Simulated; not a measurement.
**Run report: Si2H5OF, molecular dynamics (part 1 of 3)**

Si2H5OF, computed with RKS B3LYP-D4/def2-SVP.

It belongs to a series of runs on one base structure; here: dynamics from the start.

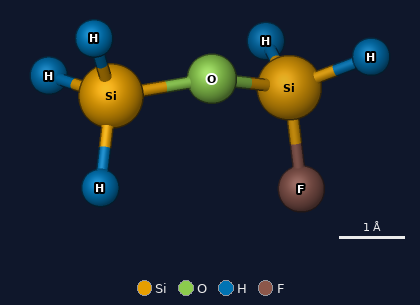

**Figure 1.** The starting structure (ball-and-stick view, seen at a tilt).

### Summary

| quantity | value |
| --- | --- |
| outcome | finished |
| mean temperature over the second half | 422 K |
| trajectory | 500 steps, 250 fs |
| ensemble | nvt_langevin |
| temperature in the input | 700.0 K |
| time step | 0.5 fs |
| potential energy (last step) | −20596.2478 eV |
| mean-field energy (last step) | −20595.9823 eV |
| largest force (length of the vector) (last step) | 4.859 eV/Å |
| hardware | 2 threads of Arm Neoverse V1, 24 GiB of memory available, shared host |
| wall time | 13 min (CPU time 26 min) |
| peak memory | 0.17 GiB |

### Remarks

So short a trajectory is not equilibrated. The logged temperature at the start can lie below the typed one, since it is counted over all degrees of freedom. The temperature stays far from the 700 K of the thermostat over the second half: the run isn't equilibrated.

### Input file
```yaml
crystal:
  periodic: [false, false, false]
  atoms:
    - { symbol: Si, position_ang: [-0.070971, 0.061439, -0.158769] }
    - { symbol: O, position_ang: [-0.828768, 0.212104, 1.28832] }
    - { symbol: Si, position_ang: [-1.387763, -0.417735, 2.724918] }
    - { symbol: H, position_ang: [-2.089781, -1.709983, 2.476181] }
    - { symbol: H, position_ang: [-0.249104, -0.644981, 3.6571] }
    - { symbol: H, position_ang: [-2.338081, 0.559098, 3.320033] }
    - { symbol: F, position_ang: [1.397555, -0.590129, 0.073976] }
    - { symbol: H, position_ang: [0.112042, 1.409232, -0.744124] }
    - { symbol: H, position_ang: [-0.824129, -0.859745, -1.046535] }
basis:
  gaussian: { orbitals: def2-SVP }
hamiltonian:
  xc: b3lyp
  dispersion: d4
md:
  timestep: 0.5
  n_steps: 500
  ensemble: nvt_langevin
  temperature: 700.0
  initial_velocities: maxwell_boltzmann
  seed: 363747
  friction: 0.005
```

Command:
```bash
dft run input.yaml --threads 2 --pin off --max-ram 3072MiB --backend cpu --events-out ev --progress --plain --runs-dir out
```

### Output
```
Engine: dft, aarch64-unknown-linux-gnu
Functional definition: B3LYP
  parameter a0 = 0.2
  parameter ax = 0.72
  parameter ac = 0.81
  exchange = (1 - a0 - ax)*slater_x + ax*b88_x + a0*exact_x
  correlation = (1 - ac)*vwn_rpa_c + ac*lyp_c
893 factors; integrals over basis functions are off by at most 3.1e-4 eV
mean field evaluation 1: about -20591.4588 eV, gradient 5.6e1 eV
mean field evaluation 2: about -20580.1979 eV, gradient 9.7e1 eV
mean field evaluation 4: about -20596.5059 eV, gradient 5.4e0 eV
mean field evaluation 8: about -20596.5535 eV, gradient 5.4e-2 eV
mean field -20596.55348140 eV, -756.9093795961 hartree, gradient 1.2e-5 eV, S^2 0.000000; 0 other end points of the search recorded, 0 dependent functions left out
the calculation of the forces begins
reference -20596.55375329 eV, -756.9093895879 hartree; 25, 25 occupied and 64, 64 virtual orbitals, 893 factors
md step     0: t =     0.00 fs  T =   622.2 K  F+E_penalty+E_count = -20596.82622746 eV  E_kin = 0.723856 eV  (24 SCF iters)
these checks for a lower state are left out or cut short: starts, cluster_reference, orbital_swaps, neighbouring_geometries, increment
893 factors; integrals over basis functions are off by at most 3.1e-4 eV
mean field evaluation 16: about -20596.5421 eV, gradient 9.2e-1 eV
mean field -20596.54673408 eV, -756.9091316366 hartree, gradient 4.8e-5 eV, S^2 0.000000; 0 other end points of the search recorded, 0 dependent functions left out
the calculation of the forces begins
reference -20596.54700635 eV, -756.9091416425 hartree; 25, 25 occupied and 64, 64 virtual orbitals, 893 factors
md step     1: t =     0.50 fs  T =   616.5 K  F+E_penalty+E_count = -20596.81931698 eV  E_kin = 0.717247 eV  (25 SCF iters, 3 dispersion substeps)
[... from here on the SCF iterations and repeated set-up lines of each step are left out, up to the last step ...]
md step     2: t =     1.00 fs  T =   601.9 K  F+E_penalty+E_count = -20596.79994247 eV  E_kin = 0.700250 eV  (25 SCF iters, 3 dispersion substeps)
md step     3: t =     1.50 fs  T =   573.3 K  F+E_penalty+E_count = -20596.77097368 eV  E_kin = 0.666917 eV  (25 SCF iters, 3 dispersion substeps)
md step     4: t =     2.00 fs  T =   506.4 K  F+E_penalty+E_count = -20596.73626206 eV  E_kin = 0.589172 eV  (25 SCF iters, 3 dispersion substeps)
md step     5: t =     2.50 fs  T =   453.9 K  F+E_penalty+E_count = -20596.69876931 eV  E_kin = 0.528066 eV  (25 SCF iters, 3 dispersion substeps)
md step     6: t =     3.00 fs  T =   424.4 K  F+E_penalty+E_count = -20596.66103393 eV  E_kin = 0.493729 eV  (25 SCF iters, 3 dispersion substeps)
md step     7: t =     3.50 fs  T =   399.9 K  F+E_penalty+E_count = -20596.62571433 eV  E_kin = 0.465217 eV  (25 SCF iters, 3 dispersion substeps)
md step     8: t =     4.00 fs  T =   377.4 K  F+E_penalty+E_count = -20596.59321052 eV  E_kin = 0.438988 eV  (25 SCF iters, 3 dispersion substeps)
md step     9: t =     4.50 fs  T =   338.2 K  F+E_penalty+E_count = -20596.56627183 eV  E_kin = 0.393457 eV  (25 SCF iters, 3 dispersion substeps)
md step    10: t =     5.00 fs  T =   308.4 K  F+E_penalty+E_count = -20596.54783983 eV  E_kin = 0.358734 eV  (25 SCF iters, 3 dispersion substeps)
md step    11: t =     5.50 fs  T =   307.3 K  F+E_penalty+E_count = -20596.53443922 eV  E_kin = 0.357467 eV  (25 SCF iters, 3 dispersion substeps)
md step    12: t =     6.00 fs  T =   291.6 K  F+E_penalty+E_count = -20596.52243234 eV  E_kin = 0.339262 eV  (25 SCF iters, 3 dispersion substeps)
md step    13: t =     6.50 fs  T =   299.7 K  F+E_penalty+E_count = -20596.51009581 eV  E_kin = 0.348604 eV  (25 SCF iters, 3 dispersion substeps)
md step    14: t =     7.00 fs  T =   279.0 K  F+E_penalty+E_count = -20596.49665013 eV  E_kin = 0.324628 eV  (25 SCF iters, 3 dispersion substeps)
md step    15: t =     7.50 fs  T =   273.3 K  F+E_penalty+E_count = -20596.48274585 eV  E_kin = 0.317987 eV  (25 SCF iters, 3 dispersion substeps)
md step    16: t =     8.00 fs  T =   264.9 K  F+E_penalty+E_count = -20596.46780122 eV  E_kin = 0.308119 eV  (25 SCF iters, 3 dispersion substeps)
md step    17: t =     8.50 fs  T =   253.1 K  F+E_penalty+E_count = -20596.45142787 eV  E_kin = 0.294468 eV  (25 SCF iters, 3 dispersion substeps)
md step    18: t =     9.00 fs  T =   238.2 K  F+E_penalty+E_count = -20596.43422929 eV  E_kin = 0.277053 eV  (25 SCF iters, 3 dispersion substeps)
md step    19: t =     9.50 fs  T =   226.6 K  F+E_penalty+E_count = -20596.41721619 eV  E_kin = 0.263622 eV  (24 SCF iters, 3 dispersion substeps)
md step    20: t =    10.00 fs  T =   217.6 K  F+E_penalty+E_count = -20596.40321761 eV  E_kin = 0.253146 eV  (25 SCF iters, 3 dispersion substeps)
md step    21: t =    10.50 fs  T =   204.9 K  F+E_penalty+E_count = -20596.39560023 eV  E_kin = 0.238404 eV  (22 SCF iters, 3 dispersion substeps)
md step    22: t =    11.00 fs  T =   209.5 K  F+E_penalty+E_count = -20596.39644295 eV  E_kin = 0.243726 eV  (22 SCF iters, 3 dispersion substeps)
md step    23: t =    11.50 fs  T =   213.7 K  F+E_penalty+E_count = -20596.40564019 eV  E_kin = 0.248551 eV  (22 SCF iters, 3 dispersion substeps)
md step    24: t =    12.00 fs  T =   227.2 K  F+E_penalty+E_count = -20596.42138900 eV  E_kin = 0.264369 eV  (22 SCF iters, 3 dispersion substeps)
md step    25: t =    12.50 fs  T =   254.4 K  F+E_penalty+E_count = -20596.44256389 eV  E_kin = 0.295963 eV  (25 SCF iters, 3 dispersion substeps)
md step    26: t =    13.00 fs  T =   280.0 K  F+E_penalty+E_count = -20596.46784457 eV  E_kin = 0.325678 eV  (25 SCF iters, 3 dispersion substeps)
md step    27: t =    13.50 fs  T =   299.2 K  F+E_penalty+E_count = -20596.49319442 eV  E_kin = 0.348026 eV  (25 SCF iters, 3 dispersion substeps)
md step    28: t =    14.00 fs  T =   310.6 K  F+E_penalty+E_count = -20596.51574008 eV  E_kin = 0.361382 eV  (25 SCF iters, 3 dispersion substeps)
md step    29: t =    14.50 fs  T =   319.5 K  F+E_penalty+E_count = -20596.53424216 eV  E_kin = 0.371738 eV  (25 SCF iters, 3 dispersion substeps)
md step    30: t =    15.00 fs  T =   335.3 K  F+E_penalty+E_count = -20596.54749583 eV  E_kin = 0.390052 eV  (25 SCF iters, 3 dispersion substeps)
md step    31: t =    15.50 fs  T =   340.3 K  F+E_penalty+E_count = -20596.55406425 eV  E_kin = 0.395851 eV  (25 SCF iters, 3 dispersion substeps)
md step    32: t =    16.00 fs  T =   341.0 K  F+E_penalty+E_count = -20596.55408298 eV  E_kin = 0.396750 eV  (25 SCF iters, 3 dispersion substeps)
md step    33: t =    16.50 fs  T =   328.2 K  F+E_penalty+E_count = -20596.54923364 eV  E_kin = 0.381780 eV  (25 SCF iters, 3 dispersion substeps)
md step    34: t =    17.00 fs  T =   317.7 K  F+E_penalty+E_count = -20596.54140043 eV  E_kin = 0.369555 eV  (25 SCF iters, 3 dispersion substeps)
md step    35: t =    17.50 fs  T =   326.3 K  F+E_penalty+E_count = -20596.53333896 eV  E_kin = 0.379543 eV  (25 SCF iters, 3 dispersion substeps)
md step    36: t =    18.00 fs  T =   319.4 K  F+E_penalty+E_count = -20596.52788775 eV  E_kin = 0.371590 eV  (25 SCF iters, 3 dispersion substeps)
md step    37: t =    18.50 fs  T =   307.1 K  F+E_penalty+E_count = -20596.52615578 eV  E_kin = 0.357233 eV  (25 SCF iters, 3 dispersion substeps)
md step    38: t =    19.00 fs  T =   296.2 K  F+E_penalty+E_count = -20596.52759547 eV  E_kin = 0.344548 eV  (25 SCF iters, 3 dispersion substeps)
md step    39: t =    19.50 fs  T =   294.9 K  F+E_penalty+E_count = -20596.53190597 eV  E_kin = 0.343080 eV  (24 SCF iters, 3 dispersion substeps)
md step    40: t =    20.00 fs  T =   310.1 K  F+E_penalty+E_count = -20596.53805056 eV  E_kin = 0.360704 eV  (25 SCF iters, 3 dispersion substeps)
md step    41: t =    20.50 fs  T =   308.5 K  F+E_penalty+E_count = -20596.54533168 eV  E_kin = 0.358908 eV  (25 SCF iters, 3 dispersion substeps)
md step    42: t =    21.00 fs  T =   314.6 K  F+E_penalty+E_count = -20596.55282181 eV  E_kin = 0.366040 eV  (25 SCF iters, 3 dispersion substeps)
md step    43: t =    21.50 fs  T =   338.7 K  F+E_penalty+E_count = -20596.55880061 eV  E_kin = 0.394024 eV  (25 SCF iters, 3 dispersion substeps)
md step    44: t =    22.00 fs  T =   344.6 K  F+E_penalty+E_count = -20596.56145772 eV  E_kin = 0.400871 eV  (25 SCF iters, 3 dispersion substeps)
md step    45: t =    22.50 fs  T =   354.6 K  F+E_penalty+E_count = -20596.56033945 eV  E_kin = 0.412473 eV  (25 SCF iters, 3 dispersion substeps)
md step    46: t =    23.00 fs  T =   369.3 K  F+E_penalty+E_count = -20596.55620459 eV  E_kin = 0.429565 eV  (25 SCF iters, 3 dispersion substeps)
md step    47: t =    23.50 fs  T =   349.8 K  F+E_penalty+E_count = -20596.54858934 eV  E_kin = 0.406943 eV  (25 SCF iters, 3 dispersion substeps)
md step    48: t =    24.00 fs  T =   351.4 K  F+E_penalty+E_count = -20596.53725780 eV  E_kin = 0.408801 eV  (25 SCF iters, 3 dispersion substeps)
md step    49: t =    24.50 fs  T =   333.8 K  F+E_penalty+E_count = -20596.52365680 eV  E_kin = 0.388371 eV  (25 SCF iters, 3 dispersion substeps)
md step    50: t =    25.00 fs  T =   329.0 K  F+E_penalty+E_count = -20596.51193326 eV  E_kin = 0.382779 eV  (25 SCF iters, 3 dispersion substeps)
md step    51: t =    25.50 fs  T =   311.9 K  F+E_penalty+E_count = -20596.50602930 eV  E_kin = 0.362825 eV  (25 SCF iters, 3 dispersion substeps)
md step    52: t =    26.00 fs  T =   305.5 K  F+E_penalty+E_count = -20596.50614176 eV  E_kin = 0.355376 eV  (25 SCF iters, 3 dispersion substeps)
md step    53: t =    26.50 fs  T =   315.2 K  F+E_penalty+E_count = -20596.51522188 eV  E_kin = 0.366627 eV  (22 SCF iters, 3 dispersion substeps)
md step    54: t =    27.00 fs  T =   329.2 K  F+E_penalty+E_count = -20596.53352582 eV  E_kin = 0.382925 eV  (25 SCF iters, 3 dispersion substeps)
md step    55: t =    27.50 fs  T =   376.6 K  F+E_penalty+E_count = -20596.55772119 eV  E_kin = 0.438097 eV  (25 SCF iters, 3 dispersion substeps)
md step    56: t =    28.00 fs  T =   427.2 K  F+E_penalty+E_count = -20596.58528445 eV  E_kin = 0.496929 eV  (25 SCF iters, 3 dispersion substeps)
md step    57: t =    28.50 fs  T =   443.2 K  F+E_penalty+E_count = -20596.61242110 eV  E_kin = 0.515585 eV  (25 SCF iters, 3 dispersion substeps)
md step    58: t =    29.00 fs  T =   462.8 K  F+E_penalty+E_count = -20596.63632725 eV  E_kin = 0.538404 eV  (25 SCF iters, 3 dispersion substeps)
md step    59: t =    29.50 fs  T =   491.3 K  F+E_penalty+E_count = -20596.65519876 eV  E_kin = 0.571545 eV  (24 SCF iters, 3 dispersion substeps)
md step    60: t =    30.00 fs  T =   519.7 K  F+E_penalty+E_count = -20596.66846676 eV  E_kin = 0.604534 eV  (24 SCF iters, 3 dispersion substeps)
md step    61: t =    30.50 fs  T =   526.0 K  F+E_penalty+E_count = -20596.67508437 eV  E_kin = 0.611864 eV  (24 SCF iters, 3 dispersion substeps)
md step    62: t =    31.00 fs  T =   517.5 K  F+E_penalty+E_count = -20596.67611315 eV  E_kin = 0.601975 eV  (24 SCF iters, 3 dispersion substeps)
md step    63: t =    31.50 fs  T =   488.6 K  F+E_penalty+E_count = -20596.67351458 eV  E_kin = 0.568425 eV  (24 SCF iters, 3 dispersion substeps)
md step    64: t =    32.00 fs  T =   500.2 K  F+E_penalty+E_count = -20596.66767010 eV  E_kin = 0.581852 eV  (25 SCF iters, 3 dispersion substeps)
md step    65: t =    32.50 fs  T =   512.3 K  F+E_penalty+E_count = -20596.66035637 eV  E_kin = 0.595956 eV  (25 SCF iters, 3 dispersion substeps)
md step    66: t =    33.00 fs  T =   525.4 K  F+E_penalty+E_count = -20596.65316440 eV  E_kin = 0.611190 eV  (25 SCF iters, 3 dispersion substeps)
md step    67: t =    33.50 fs  T =   526.2 K  F+E_penalty+E_count = -20596.64431396 eV  E_kin = 0.612103 eV  (25 SCF iters, 3 dispersion substeps)
md step    68: t =    34.00 fs  T =   515.0 K  F+E_penalty+E_count = -20596.63223968 eV  E_kin = 0.599071 eV  (25 SCF iters, 3 dispersion substeps)
md step    69: t =    34.50 fs  T =   472.3 K  F+E_penalty+E_count = -20596.61882148 eV  E_kin = 0.549436 eV  (25 SCF iters, 3 dispersion substeps)
md step    70: t =    35.00 fs  T =   451.2 K  F+E_penalty+E_count = -20596.60620759 eV  E_kin = 0.524894 eV  (25 SCF iters, 3 dispersion substeps)
md step    71: t =    35.50 fs  T =   461.3 K  F+E_penalty+E_count = -20596.59532408 eV  E_kin = 0.536700 eV  (25 SCF iters, 3 dispersion substeps)
md step    72: t =    36.00 fs  T =   477.5 K  F+E_penalty+E_count = -20596.58537315 eV  E_kin = 0.555493 eV  (25 SCF iters, 3 dispersion substeps)
md step    73: t =    36.50 fs  T =   488.5 K  F+E_penalty+E_count = -20596.57365462 eV  E_kin = 0.568285 eV  (25 SCF iters, 3 dispersion substeps)
md step    74: t =    37.00 fs  T =   491.6 K  F+E_penalty+E_count = -20596.55908124 eV  E_kin = 0.571874 eV  (25 SCF iters, 3 dispersion substeps)
md step    75: t =    37.50 fs  T =   464.1 K  F+E_penalty+E_count = -20596.54091178 eV  E_kin = 0.539918 eV  (25 SCF iters, 3 dispersion substeps)
md step    76: t =    38.00 fs  T =   448.6 K  F+E_penalty+E_count = -20596.51794753 eV  E_kin = 0.521896 eV  (25 SCF iters, 3 dispersion substeps)
md step    77: t =    38.50 fs  T =   422.5 K  F+E_penalty+E_count = -20596.49028477 eV  E_kin = 0.491482 eV  (24 SCF iters, 3 dispersion substeps)
md step    78: t =    39.00 fs  T =   387.2 K  F+E_penalty+E_count = -20596.46018698 eV  E_kin = 0.450414 eV  (25 SCF iters, 3 dispersion substeps)
md step    79: t =    39.50 fs  T =   350.8 K  F+E_penalty+E_count = -20596.43002503 eV  E_kin = 0.408137 eV  (24 SCF iters, 3 dispersion substeps)
md step    80: t =    40.00 fs  T =   333.1 K  F+E_penalty+E_count = -20596.40236927 eV  E_kin = 0.387461 eV  (25 SCF iters, 3 dispersion substeps)
md step    81: t =    40.50 fs  T =   307.4 K  F+E_penalty+E_count = -20596.37972461 eV  E_kin = 0.357605 eV  (25 SCF iters, 3 dispersion substeps)
md step    82: t =    41.00 fs  T =   286.3 K  F+E_penalty+E_count = -20596.36415061 eV  E_kin = 0.333069 eV  (25 SCF iters, 3 dispersion substeps)
md step    83: t =    41.50 fs  T =   273.1 K  F+E_penalty+E_count = -20596.35866625 eV  E_kin = 0.317698 eV  (25 SCF iters, 3 dispersion substeps)
md step    84: t =    42.00 fs  T =   289.9 K  F+E_penalty+E_count = -20596.36423135 eV  E_kin = 0.337203 eV  (25 SCF iters, 3 dispersion substeps)
md step    85: t =    42.50 fs  T =   305.2 K  F+E_penalty+E_count = -20596.37926734 eV  E_kin = 0.355021 eV  (25 SCF iters, 3 dispersion substeps)
md step    86: t =    43.00 fs  T =   316.1 K  F+E_penalty+E_count = -20596.40117759 eV  E_kin = 0.367787 eV  (25 SCF iters, 3 dispersion substeps)
md step    87: t =    43.50 fs  T =   338.8 K  F+E_penalty+E_count = -20596.42609833 eV  E_kin = 0.394106 eV  (25 SCF iters, 3 dispersion substeps)
md step    88: t =    44.00 fs  T =   354.1 K  F+E_penalty+E_count = -20596.45166556 eV  E_kin = 0.411933 eV  (25 SCF iters, 3 dispersion substeps)
md step    89: t =    44.50 fs  T =   369.9 K  F+E_penalty+E_count = -20596.47629623 eV  E_kin = 0.430291 eV  (25 SCF iters, 3 dispersion substeps)
md step    90: t =    45.00 fs  T =   367.1 K  F+E_penalty+E_count = -20596.49825307 eV  E_kin = 0.427047 eV  (25 SCF iters, 3 dispersion substeps)
md step    91: t =    45.50 fs  T =   382.2 K  F+E_penalty+E_count = -20596.51675400 eV  E_kin = 0.444657 eV  (25 SCF iters, 3 dispersion substeps)
md step    92: t =    46.00 fs  T =   390.7 K  F+E_penalty+E_count = -20596.53306366 eV  E_kin = 0.454493 eV  (25 SCF iters, 3 dispersion substeps)
md step    93: t =    46.50 fs  T =   395.3 K  F+E_penalty+E_count = -20596.54722700 eV  E_kin = 0.459882 eV  (25 SCF iters, 3 dispersion substeps)
md step    94: t =    47.00 fs  T =   391.5 K  F+E_penalty+E_count = -20596.55869233 eV  E_kin = 0.455491 eV  (25 SCF iters, 3 dispersion substeps)
md step    95: t =    47.50 fs  T =   411.4 K  F+E_penalty+E_count = -20596.56886294 eV  E_kin = 0.478558 eV  (25 SCF iters, 3 dispersion substeps)
md step    96: t =    48.00 fs  T =   413.6 K  F+E_penalty+E_count = -20596.57849807 eV  E_kin = 0.481109 eV  (25 SCF iters, 3 dispersion substeps)
md step    97: t =    48.50 fs  T =   437.4 K  F+E_penalty+E_count = -20596.58788550 eV  E_kin = 0.508834 eV  (25 SCF iters, 3 dispersion substeps)
md step    98: t =    49.00 fs  T =   428.6 K  F+E_penalty+E_count = -20596.59544924 eV  E_kin = 0.498551 eV  (25 SCF iters, 3 dispersion substeps)
md step    99: t =    49.50 fs  T =   430.9 K  F+E_penalty+E_count = -20596.60082487 eV  E_kin = 0.501277 eV  (24 SCF iters, 3 dispersion substeps)
md step   100: t =    50.00 fs  T =   433.3 K  F+E_penalty+E_count = -20596.60576379 eV  E_kin = 0.504027 eV  (25 SCF iters, 3 dispersion substeps)
md step   101: t =    50.50 fs  T =   447.1 K  F+E_penalty+E_count = -20596.61045696 eV  E_kin = 0.520083 eV  (25 SCF iters, 3 dispersion substeps)
md step   102: t =    51.00 fs  T =   419.4 K  F+E_penalty+E_count = -20596.61433306 eV  E_kin = 0.487864 eV  (25 SCF iters, 3 dispersion substeps)
md step   103: t =    51.50 fs  T =   402.2 K  F+E_penalty+E_count = -20596.61675109 eV  E_kin = 0.467915 eV  (25 SCF iters, 3 dispersion substeps)
md step   104: t =    52.00 fs  T =   385.6 K  F+E_penalty+E_count = -20596.61705354 eV  E_kin = 0.448582 eV  (25 SCF iters, 3 dispersion substeps)
md step   105: t =    52.50 fs  T =   397.8 K  F+E_penalty+E_count = -20596.61545829 eV  E_kin = 0.462825 eV  (25 SCF iters, 3 dispersion substeps)
md step   106: t =    53.00 fs  T =   381.4 K  F+E_penalty+E_count = -20596.61245063 eV  E_kin = 0.443746 eV  (25 SCF iters, 3 dispersion substeps)
md step   107: t =    53.50 fs  T =   389.3 K  F+E_penalty+E_count = -20596.60838958 eV  E_kin = 0.452845 eV  (25 SCF iters, 3 dispersion substeps)
md step   108: t =    54.00 fs  T =   390.7 K  F+E_penalty+E_count = -20596.60357679 eV  E_kin = 0.454472 eV  (24 SCF iters, 3 dispersion substeps)
md step   109: t =    54.50 fs  T =   377.7 K  F+E_penalty+E_count = -20596.59786123 eV  E_kin = 0.439412 eV  (25 SCF iters, 3 dispersion substeps)
md step   110: t =    55.00 fs  T =   385.3 K  F+E_penalty+E_count = -20596.59206219 eV  E_kin = 0.448217 eV  (25 SCF iters, 3 dispersion substeps)
md step   111: t =    55.50 fs  T =   377.8 K  F+E_penalty+E_count = -20596.58560996 eV  E_kin = 0.439546 eV  (25 SCF iters, 3 dispersion substeps)
md step   112: t =    56.00 fs  T =   359.8 K  F+E_penalty+E_count = -20596.57825282 eV  E_kin = 0.418561 eV  (25 SCF iters, 3 dispersion substeps)
md step   113: t =    56.50 fs  T =   345.6 K  F+E_penalty+E_count = -20596.56994203 eV  E_kin = 0.402010 eV  (25 SCF iters, 3 dispersion substeps)
md step   114: t =    57.00 fs  T =   348.0 K  F+E_penalty+E_count = -20596.56046319 eV  E_kin = 0.404840 eV  (25 SCF iters, 3 dispersion substeps)
md step   115: t =    57.50 fs  T =   361.0 K  F+E_penalty+E_count = -20596.55033572 eV  E_kin = 0.419955 eV  (25 SCF iters, 3 dispersion substeps)
```
